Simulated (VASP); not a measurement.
## Geometry relaxation of AlIn₃N₂ (part 1 of 6)

System: AlIn₃N₂ (Ibam, 12 atoms in the cell).
Method: Kohn-Sham DFT of a periodic cell, PBE, VASP PAW PBE potentials, recommended, no spin polarisation (VASP 6.6.1).

The structure was built on a prototype by a generator; it need not be a known phase. The run did not end well.

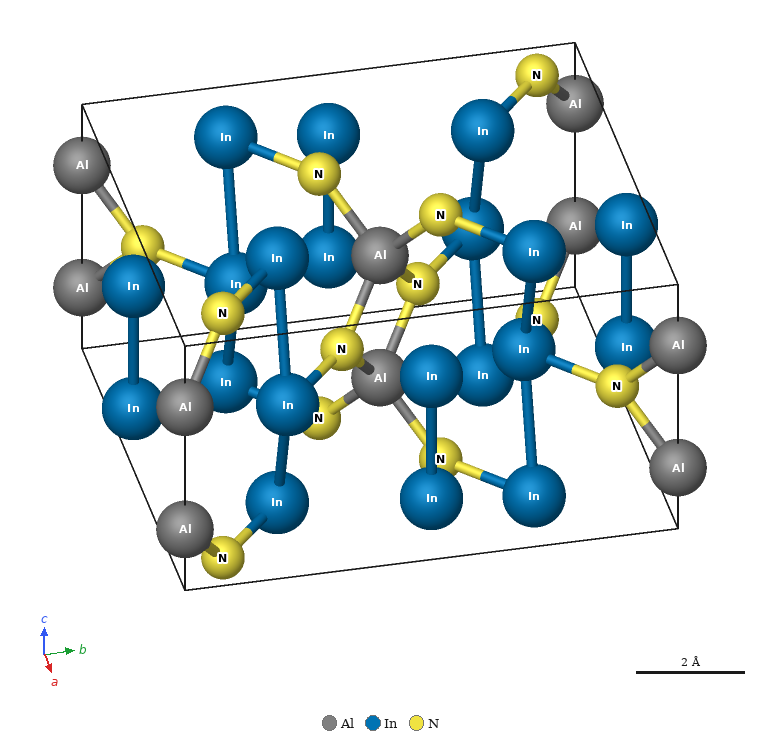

The structure as given in the input (ball-and-stick view of the cell 2 times as large as that of the calculation, set on its symmetry axes, seen at an oblique angle).

### INCAR
```
PREC = Normal
ENCUT = 520
EDIFF = 1E-4
ISMEAR = 0
SIGMA = 0.15
LREAL = Auto
LASPH = T
NELM = 60
ALGO = Fast
ISIF = 3
LWAVE = F
LCHARG = F
GGA = PE
IBRION = 2
NSW = 24
EDIFFG = -0.08
```

### KPOINTS
```
regular mesh
0
Gamma
  3 3 3
```

### POSCAR
```
AlIn3N2
1.0
   -4.2500000000      4.7000000000      2.7000000000
    4.2500000000     -4.7000000000      2.7000000000
    4.2500000000      4.7000000000     -2.7000000000
Al In N
2 6 4
Direct
    0.2500000000      0.2500000000      0.0000000000
    0.7500000000      0.7500000000      0.0000000000
    0.7500000000      0.2500000000      0.5000000000
    0.2500000000      0.7500000000      0.5000000000
    0.7500000000      0.8000000000      0.5500000000
    0.7500000000      0.3000000000      0.0500000000
    0.2500000000      0.2000000000      0.4500000000
    0.2500000000      0.7000000000      0.9500000000
    0.1000000000      0.8900000000      0.9900000000
    0.6000000000      0.6100000000      0.2100000000
    0.4000000000      0.3900000000      0.7900000000
    0.9000000000      0.1100000000      0.0100000000
```

Run on 1 thread of Intel Xeon (Emerald Rapids), 192 GiB of memory available, shared host.

Launched with:
```bash
cat potpaw_PBE.64/Al/POTCAR potpaw_PBE.64/In_d/POTCAR potpaw_PBE.64/N/POTCAR > POTCAR
mpirun -np 1 vasp_std > vasp.out
```

### OSZICAR
```
N       E                     dE             d eps       ncg     rms          rms(c)
DAV:   1     0.125650830358E+04    0.12565E+04   -0.47574E+04   998   0.220E+03
DAV:   2     0.183444526309E+03   -0.10731E+04   -0.10467E+04   992   0.595E+02
DAV:   3    -0.410564564068E+02   -0.22450E+03   -0.21560E+03  1176   0.250E+02
DAV:   4    -0.684688144931E+02   -0.27412E+02   -0.26876E+02  1288   0.807E+01
DAV:   5    -0.692311084204E+02   -0.76229E+00   -0.75710E+00  1248   0.139E+01    0.222E+01
RMM:   6    -0.543728949658E+02    0.14858E+02   -0.60097E+01  1110   0.216E+01    0.116E+01
RMM:   7    -0.531020042770E+02    0.12709E+01   -0.51960E+00  1044   0.129E+01    0.518E+00
RMM:   8    -0.529658038449E+02    0.13620E+00   -0.22718E+00  1178   0.603E+00    0.146E+00
RMM:   9    -0.529611756279E+02    0.46282E-02   -0.35323E-01  1194   0.313E+00    0.602E-01
RMM:  10    -0.529633370327E+02   -0.21614E-02   -0.85509E-02  1371   0.136E+00    0.496E-01
RMM:  11    -0.529647333049E+02   -0.13963E-02   -0.15401E-02  1465   0.557E-01    0.390E-01
RMM:  12    -0.529650882965E+02   -0.35499E-03   -0.40719E-03  1263   0.265E-01    0.174E-01
RMM:  13    -0.529645597354E+02    0.52856E-03   -0.25436E-03   945   0.216E-01    0.981E-02
RMM:  14    -0.529646522670E+02   -0.92532E-04   -0.10490E-03  1029   0.131E-01    0.110E-01
RMM:  15    -0.529646409662E+02    0.11301E-04   -0.16615E-04   598   0.698E-02
   1 F= -.52964641E+02 E0= -.52919839E+02  d E =-.529646E+02
       N       E                     dE             d eps       ncg     rms          rms(c)
DAV:   1    -0.634588288653E+02   -0.10494E+02   -0.34451E+02  1274   0.200E+02    0.195E+01
RMM:   2    -0.554865280539E+02    0.79723E+01   -0.25717E+01  1057   0.425E+01    0.797E+00
RMM:   3    -0.539783476738E+02    0.15082E+01   -0.45621E+00  1105   0.193E+01    0.465E+00
RMM:   4    -0.535493993579E+02    0.42895E+00   -0.20453E+00  1271   0.105E+01    0.217E+00
RMM:   5    -0.535439858015E+02    0.54136E-02   -0.63666E-01  1263   0.474E+00    0.101E+00
RMM:   6    -0.535504097222E+02   -0.64239E-02   -0.16366E-01  1290   0.270E+00    0.907E-01
RMM:   7    -0.535573087673E+02   -0.68990E-02   -0.69294E-02  1423   0.137E+00    0.883E-01
RMM:   8    -0.535578950692E+02   -0.58630E-03   -0.66696E-03  1359   0.347E-01    0.122E+00
RMM:   9    -0.535569358202E+02    0.95925E-03   -0.20925E-03  1074   0.393E-01    0.463E-01
RMM:  10    -0.535568205143E+02    0.11531E-03   -0.97963E-04  1178   0.205E-01    0.508E-01
RMM:  11    -0.535568468770E+02   -0.26363E-04   -0.29934E-04   644   0.915E-02
   2 F= -.53556847E+02 E0= -.53507261E+02  d E =-.592206E+00
       N       E                     dE             d eps       ncg     rms          rms(c)
DAV:   1    -0.538308164217E+02   -0.27400E+00   -0.78505E+00  1280   0.263E+01    0.374E+00
RMM:   2    -0.536147318613E+02    0.21608E+00   -0.70827E-01  1078   0.663E+00    0.147E+00
RMM:   3    -0.535787705841E+02    0.35961E-01   -0.12361E-01  1081   0.238E+00    0.717E-01
RMM:   4    -0.535701915816E+02    0.85790E-02   -0.48053E-02  1249   0.122E+00    0.351E-01
RMM:   5    -0.535709492926E+02   -0.75771E-03   -0.15391E-02  1345   0.750E-01    0.378E-01
RMM:   6    -0.535711346245E+02   -0.18533E-03   -0.37262E-03  1370   0.308E-01    0.380E-01
RMM:   7    -0.535710257587E+02    0.10887E-03   -0.92182E-04   934   0.186E-01    0.365E-01
RMM:   8    -0.535708693677E+02    0.15639E-03   -0.74165E-04  1043   0.172E-01    0.179E-01
RMM:   9    -0.535708989412E+02   -0.29574E-04   -0.22304E-04   620   0.758E-02
   3 F= -.53570899E+02 E0= -.53520712E+02  d E =-.606258E+00
       N       E                     dE             d eps       ncg     rms          rms(c)
DAV:   1    -0.535799825516E+02   -0.91132E-02   -0.26343E-01  1280   0.492E+00    0.591E-01
RMM:   2    -0.535726438708E+02    0.73387E-02   -0.22229E-02  1104   0.124E+00    0.228E-01
RMM:   3    -0.535714554133E+02    0.11885E-02   -0.40066E-03  1090   0.450E-01    0.125E-01
RMM:   4    -0.535711430649E+02    0.31235E-03   -0.15134E-03  1204   0.226E-01    0.856E-02
RMM:   5    -0.535711469759E+02   -0.39110E-05   -0.46220E-04   745   0.135E-01
   4 F= -.53571147E+02 E0= -.53521049E+02  d E =-.606506E+00
       N       E                     dE             d eps       ncg     rms          rms(c)
DAV:   1    -0.540384159137E+02   -0.46727E+00   -0.32708E+01  1016   0.352E+01    0.385E+00
RMM:   2    -0.538024655418E+02    0.23595E+00   -0.13996E+00  1049   0.899E+00    0.186E+00
RMM:   3    -0.537235035662E+02    0.78962E-01   -0.37107E-01  1134   0.370E+00    0.666E-01
RMM:   4    -0.537257716615E+02   -0.22681E-02   -0.14752E-01  1243   0.208E+00    0.529E-01
RMM:   5    -0.537256611843E+02    0.11048E-03   -0.28354E-02  1291   0.954E-01    0.499E-01
RMM:   6    -0.537256372090E+02    0.23975E-04   -0.47991E-03  1342   0.367E-01    0.334E-01
RMM:   7    -0.537254613158E+02    0.17589E-03   -0.15029E-03  1112   0.205E-01    0.656E-02
RMM:   8    -0.537254933340E+02   -0.32018E-04   -0.53173E-04   770   0.140E-01
   5 F= -.53725493E+02 E0= -.53683553E+02  d E =-.154346E+00
       N       E                     dE             d eps       ncg     rms          rms(c)
DAV:   1    -0.544058306863E+02   -0.68037E+00   -0.63288E+01  1010   0.492E+01    0.557E+00
RMM:   2    -0.539301843961E+02    0.47565E+00   -0.28491E+00  1054   0.126E+01    0.265E+00
RMM:   3    -0.537750376410E+02    0.15515E+00   -0.68888E-01  1121   0.511E+00    0.105E+00
RMM:   4    -0.537729717168E+02    0.20659E-02   -0.30438E-01  1214   0.290E+00    0.770E-01
RMM:   5    -0.537724113725E+02    0.56034E-03   -0.56526E-02  1317   0.137E+00    0.712E-01
RMM:   6    -0.537723053679E+02    0.10600E-03   -0.93182E-03  1220   0.539E-01    0.371E-01
RMM:   7    -0.537721417211E+02    0.16365E-03   -0.37335E-03  1268   0.345E-01    0.793E-02
RMM:   8    -0.537722051482E+02   -0.63427E-04   -0.10030E-03  1000   0.161E-01    0.110E-01
RMM:   9    -0.537722211983E+02   -0.16050E-04   -0.20608E-04   603   0.987E-02
   6 F= -.53772221E+02 E0= -.53735030E+02  d E =-.201074E+00
       N       E                     dE             d eps       ncg     rms          rms(c)
DAV:   1    -0.538345734094E+02   -0.62368E-01   -0.53624E+00  1036   0.151E+01    0.160E+00
RMM:   2    -0.537943839044E+02    0.40190E-01   -0.23024E-01  1057   0.389E+00    0.779E-01
RMM:   3    -0.537807666513E+02    0.13617E-01   -0.58555E-02  1115   0.159E+00    0.291E-01
RMM:   4    -0.537804928401E+02    0.27381E-03   -0.23064E-02  1185   0.808E-01    0.179E-01
RMM:   5    -0.537805094247E+02   -0.16585E-04   -0.46634E-03  1315   0.393E-01    0.172E-01
RMM:   6    -0.537805071039E+02    0.23208E-05   -0.62248E-04   866   0.132E-01
   7 F= -.53780507E+02 E0= -.53743594E+02  d E =-.209360E+00
       N       E                     dE             d eps       ncg     rms          rms(c)
DAV:   1    -0.541090682969E+02   -0.32856E+00   -0.31264E+01   992   0.270E+01    0.356E+00
RMM:   2    -0.539947790095E+02    0.11429E+00   -0.10320E+00  1084   0.734E+00    0.204E+00
RMM:   3    -0.539014789359E+02    0.93300E-01   -0.36412E-01  1108   0.343E+00    0.452E-01
RMM:   4    -0.539116815430E+02   -0.10203E-01   -0.13309E-01  1468   0.206E+00    0.698E-01
RMM:   5    -0.539125720018E+02   -0.89046E-03   -0.96138E-03  1186   0.502E-01    0.735E-01
RMM:   6    -0.539129359098E+02   -0.36391E-03   -0.26127E-03  1261   0.246E-01    0.894E-01
RMM:   7    -0.539125805185E+02    0.35539E-03   -0.36585E-03  1158   0.294E-01    0.237E-01
RMM:   8    -0.539125557656E+02    0.24753E-04   -0.90892E-04   980   0.146E-01
   8 F= -.53912556E+02 E0= -.53878176E+02  d E =-.132049E+00
       N       E                     dE             d eps       ncg     rms          rms(c)
DAV:   1    -0.558564437939E+02   -0.19439E+01   -0.28610E+02   992   0.824E+01    0.113E+01
RMM:   2    -0.549573813519E+02    0.89906E+00   -0.10946E+01  1114   0.237E+01    0.621E+00
RMM:   3    -0.541208549387E+02    0.83653E+00   -0.31338E+00  1122   0.106E+01    0.180E+00
RMM:   4    -0.541917775141E+02   -0.70923E-01   -0.13624E+00  1413   0.680E+00    0.225E+00
RMM:   5    -0.541993690872E+02   -0.75916E-02   -0.16340E-01  1279   0.208E+00    0.182E+00
RMM:   6    -0.541991330503E+02    0.23604E-03   -0.31822E-02  1314   0.914E-01    0.494E-01
RMM:   7    -0.541972362161E+02    0.18968E-02   -0.79368E-03  1189   0.564E-01    0.238E-01
RMM:   8    -0.541974492693E+02   -0.21305E-03   -0.28563E-03  1259   0.264E-01    0.138E-01
RMM:   9    -0.541974792299E+02   -0.29961E-04   -0.47329E-04   772   0.121E-01
   9 F= -.54197479E+02 E0= -.54152868E+02  d E =-.416972E+00
       N       E                     dE             d eps       ncg     rms          rms(c)
DAV:   1    -0.601166577386E+02   -0.59192E+01   -0.11889E+03  1026   0.172E+02    0.296E+01
RMM:   2    -0.569802571419E+02    0.31364E+01   -0.64632E+01  1127   0.557E+01    0.137E+01
RMM:   3    -0.536857590757E+02    0.32945E+01   -0.14454E+01  1112   0.233E+01    0.673E+00
RMM:   4    -0.532920725995E+02    0.39369E+00   -0.59873E+00  1255   0.149E+01    0.556E+00
RMM:   5    -0.533289998832E+02   -0.36927E-01   -0.13243E+00  1348   0.601E+00    0.244E+00
RMM:   6    -0.533283717383E+02    0.62814E-03   -0.22647E-01  1370   0.233E+00    0.785E-01
RMM:   7    -0.533280717593E+02    0.29998E-03   -0.33612E-02  1269   0.103E+00    0.596E-01
RMM:   8    -0.533288108806E+02   -0.73912E-03   -0.99915E-03  1395   0.434E-01    0.465E-01
RMM:   9    -0.533289913906E+02   -0.18051E-03   -0.19996E-03  1145   0.206E-01    0.419E-01
RMM:  10    -0.533288870051E+02    0.10439E-03   -0.73776E-04   886   0.154E-01    0.144E-01
RMM:  11    -0.533289026557E+02   -0.15651E-04   -0.20228E-04   603   0.778E-02
  10 F= -.53328903E+02 E0= -.53296785E+02  d E =0.451604E+00
       N       E                     dE             d eps       ncg     rms          rms(c)
DAV:   1    -0.605921815643E+02   -0.72633E+01   -0.85982E+02  1158   0.183E+02    0.206E+01
RMM:   2    -0.567066070771E+02    0.38856E+01   -0.48637E+01  1118   0.572E+01    0.108E+01
RMM:   3    -0.542374600625E+02    0.24691E+01   -0.11654E+01  1123   0.215E+01    0.424E+00
RMM:   4    -0.541845470416E+02    0.52913E-01   -0.36427E+00  1363   0.106E+01    0.382E+00
RMM:   5    -0.541648321857E+02    0.19715E-01   -0.58218E-01  1298   0.417E+00    0.298E+00
RMM:   6    -0.541625475894E+02    0.22846E-02   -0.16554E-01  1217   0.158E+00    0.518E-01
RMM:   7    -0.541568876742E+02    0.56599E-02   -0.37554E-02  1224   0.105E+00    0.303E-01
RMM:   8    -0.541574847499E+02   -0.59708E-03   -0.16028E-02  1313   0.484E-01    0.372E-01
RMM:   9    -0.541575981575E+02   -0.11341E-03   -0.32304E-03   998   0.227E-01    0.184E-01
RMM:  10    -0.541575988840E+02   -0.72652E-06   -0.10045E-03   927   0.139E-01    0.388E-02
RMM:  11    -0.541575994043E+02   -0.52028E-06   -0.27305E-04   688   0.956E-02
  11 F= -.54157599E+02 E0= -.54113204E+02  d E =-.377092E+00
       N       E                     dE             d eps       ncg     rms          rms(c)
DAV:   1    -0.542135281034E+02   -0.55929E-01   -0.32228E+00  1064   0.862E+00    0.108E+00
RMM:   2    -0.542026189006E+02    0.10909E-01   -0.10598E-01  1088   0.238E+00    0.630E-01
RMM:   3    -0.541933711102E+02    0.92478E-02   -0.37898E-02  1117   0.109E+00    0.124E-01
RMM:   4    -0.541941959151E+02   -0.82480E-03   -0.11288E-02  1357   0.647E-01    0.165E-01
RMM:   5    -0.541943159046E+02   -0.11999E-03   -0.15577E-03  1099   0.205E-01    0.165E-01
RMM:   6    -0.541943189606E+02   -0.30560E-05   -0.27931E-04   668   0.105E-01
  12 F= -.54194319E+02 E0= -.54150680E+02  d E =-.367196E-01
       N       E                     dE             d eps       ncg     rms          rms(c)
DAV:   1    -0.544503990725E+02   -0.25608E+00   -0.28897E+01   992   0.259E+01    0.321E+00
RMM:   2    -0.543524376772E+02    0.97961E-01   -0.96992E-01  1089   0.722E+00    0.188E+00
RMM:   3    -0.542696359882E+02    0.82802E-01   -0.34286E-01  1116   0.330E+00    0.398E-01
RMM:   4    -0.542768939786E+02   -0.72580E-02   -0.10392E-01  1370   0.196E+00    0.518E-01
RMM:   5    -0.542779519400E+02   -0.10580E-02   -0.15191E-02  1296   0.632E-01    0.500E-01
RMM:   6    -0.542779516779E+02    0.26211E-06   -0.23845E-03  1171   0.255E-01    0.375E-01
RMM:   7    -0.542777640167E+02    0.18766E-03   -0.78378E-04   881   0.145E-01    0.818E-02
RMM:   8    -0.542777738405E+02   -0.98238E-05   -0.24839E-04   675   0.894E-02
  13 F= -.54277774E+02 E0= -.54236992E+02  d E =-.120174E+00
       N       E                     dE             d eps       ncg     rms          rms(c)
DAV:   1    -0.550173189944E+02   -0.73955E+00   -0.11459E+02   992   0.516E+01    0.652E+00
RMM:   2    -0.546377073545E+02    0.37961E+00   -0.42383E+00  1109   0.149E+01    0.377E+00
RMM:   3    -0.543000587020E+02    0.33765E+00   -0.12340E+00  1110   0.652E+00    0.104E+00
RMM:   4    -0.543167202082E+02   -0.16662E-01   -0.45232E-01  1342   0.403E+00    0.106E+00
RMM:   5    -0.543218373139E+02   -0.51171E-02   -0.75758E-02  1305   0.146E+00    0.920E-01
RMM:   6    -0.543217612608E+02    0.76053E-04   -0.12087E-02  1197   0.657E-01    0.237E-01
RMM:   7    -0.543216756894E+02    0.85571E-04   -0.47601E-03  1284   0.368E-01    0.154E-01
RMM:   8    -0.543217626109E+02   -0.86921E-04   -0.10161E-03   976   0.148E-01    0.974E-02
RMM:   9    -0.543217678469E+02   -0.52361E-05   -0.19666E-04   604   0.881E-02
  14 F= -.54321768E+02 E0= -.54286999E+02  d E =-.164168E+00
       N       E                     dE             d eps       ncg     rms          rms(c)
DAV:   1    -0.543908818481E+02   -0.69119E-01   -0.30640E+00  1192   0.887E+00    0.862E-01
RMM:   2    -0.543899151694E+02    0.96668E-03   -0.11965E-01  1087   0.222E+00    0.332E-01
RMM:   3    -0.543902099945E+02   -0.29483E-03   -0.36516E-02  1227   0.109E+00    0.194E-01
RMM:   4    -0.543904911606E+02   -0.28117E-03   -0.83288E-03  1357   0.467E-01    0.184E-01
RMM:   5    -0.543904287153E+02    0.62445E-04   -0.89418E-04   955   0.171E-01
  15 F= -.54390429E+02 E0= -.54354829E+02  d E =-.686609E-01
       N       E                     dE             d eps       ncg     rms          rms(c)
DAV:   1    -0.545007238535E+02   -0.11023E+00   -0.27438E+01  1124   0.260E+01    0.259E+00
RMM:   2    -0.544897626664E+02    0.10961E-01   -0.11014E+00  1097   0.657E+00    0.999E-01
RMM:   3    -0.544911190539E+02   -0.13564E-02   -0.31532E-01  1204   0.320E+00    0.605E-01
RMM:   4    -0.544929808119E+02   -0.18618E-02   -0.78638E-02  1385   0.142E+00    0.575E-01
RMM:   5    -0.544923279996E+02    0.65281E-03   -0.83679E-03  1184   0.483E-01    0.289E-01
RMM:   6    -0.544920701440E+02    0.25786E-03   -0.28441E-03  1141   0.263E-01    0.803E-02
RMM:   7    -0.544920602975E+02    0.98465E-05   -0.99241E-04   987   0.144E-01
  16 F= -.54492060E+02 E0= -.54454070E+02  d E =-.170292E+00
       N       E                     dE             d eps       ncg     rms          rms(c)
DAV:   1    -0.544946527692E+02   -0.25826E-02   -0.68106E-01  1212   0.424E+00    0.363E-01
RMM:   2    -0.544943686427E+02    0.28413E-03   -0.24810E-02  1089   0.102E+00    0.146E-01
RMM:   3    -0.544943875556E+02   -0.18913E-04   -0.73865E-03  1221   0.495E-01    0.960E-02
RMM:   4    -0.544944494031E+02   -0.61847E-04   -0.18733E-03  1156   0.223E-01    0.889E-02
RMM:   5    -0.544944355605E+02    0.13843E-04   -0.22620E-04   603   0.106E-01
  17 F= -.54494436E+02 E0= -.54455992E+02  d E =-.172668E+00
       N       E                     dE             d eps       ncg     rms          rms(c)
DAV:   1    -0.545104033592E+02   -0.15954E-01   -0.99702E-01  1500   0.561E+00    0.541E-01
RMM:   2    -0.545063193049E+02    0.40841E-02   -0.21476E-02  1154   0.118E+00    0.208E-01
RMM:   3    -0.545058292362E+02    0.49007E-03   -0.60752E-03  1151   0.504E-01    0.826E-02
RMM:   4    -0.545058753674E+02   -0.46131E-04   -0.23884E-03  1176   0.267E-01    0.801E-02
RMM:   5    -0.545058831204E+02   -0.77530E-05   -0.32052E-04   658   0.114E-01
  18 F= -.54505883E+02 E0= -.54467085E+02  d E =-.114476E-01
       N       E                     dE             d eps       ncg     rms          rms(c)
DAV:   1    -0.545705030186E+02   -0.64628E-01   -0.90490E+00  1482   0.173E+01    0.155E+00
RMM:   2    -0.545333925226E+02    0.37110E-01   -0.18968E-01  1162   0.357E+00    0.589E-01
RMM:   3    -0.545286996423E+02    0.46929E-02   -0.53049E-02  1169   0.152E+00    0.256E-01
RMM:   4    -0.545288298764E+02   -0.13023E-03   -0.19664E-02  1272   0.782E-01    0.233E-01
RMM:   5    -0.545290410707E+02   -0.21119E-03   -0.39432E-03  1375   0.349E-01    0.268E-01
RMM:   6    -0.545290713657E+02   -0.30295E-04   -0.31538E-04   635   0.953E-02
  19 F= -.54529071E+02 E0= -.54489195E+02  d E =-.346358E-01
       N       E                     dE             d eps       ncg     rms          rms(c)
DAV:   1    -0.546935067398E+02   -0.16447E+00   -0.37055E+01  1494   0.360E+01    0.297E+00
RMM:   2    -0.545488226839E+02    0.14468E+00   -0.74669E-01  1160   0.720E+00    0.113E+00
RMM:   3    -0.545300124685E+02    0.18810E-01   -0.19931E-01  1172   0.306E+00    0.540E-01
RMM:   4    -0.545291099026E+02    0.90257E-03   -0.75809E-02  1318   0.157E+00    0.420E-01
RMM:   5    -0.545297755027E+02   -0.66560E-03   -0.14786E-02  1414   0.665E-01    0.464E-01
RMM:   6    -0.545298569470E+02   -0.81444E-04   -0.14448E-03  1130   0.175E-01    0.493E-01
RMM:   7    -0.545298389224E+02    0.18025E-04   -0.24935E-04   629   0.980E-02
```

Cost: the PBE cell relaxation behind this (12 atoms in its input) lasted 13 min of wall time on one MPI rank of Intel Xeon Platinum 8559C (Emerald Rapids). The machine was shared with other jobs, which can slow a run.
